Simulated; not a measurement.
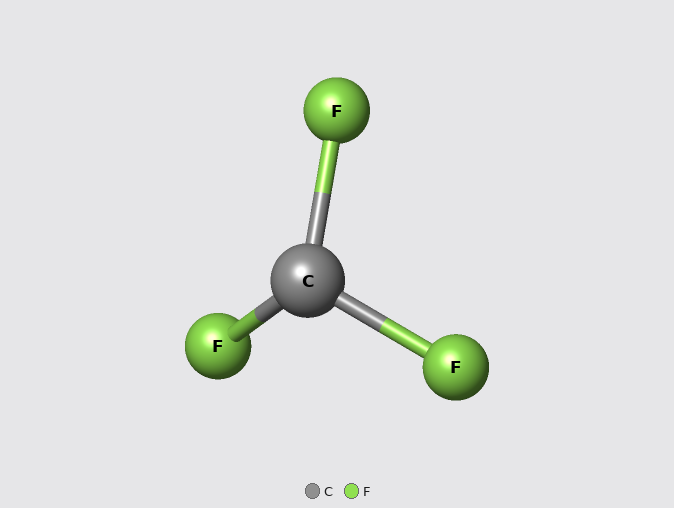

Charge 0, doublet. Sticks follow a distance rule. Harmonic vibrations computed with UKS PBE0-D4/def2-TZVP at a stationary point of the same level.

Q: Is this a minimum or a saddle point?

A: A minimum: no imaginary frequency, and the lowest mode lies at 513 cm⁻¹.

Q: How many vibrational modes are there, and where do they lie?

A: 6 modes: 513, 513, 710, 1107, 1288, 1288 cm⁻¹.

Run time: the PBE0-D4/def2-TZVP vibrational analysis behind this (4 atoms in its input) took 7.5 s on 8 threads of Arm Neoverse V1. The host was shared, so the time is rough. The program was a development build.
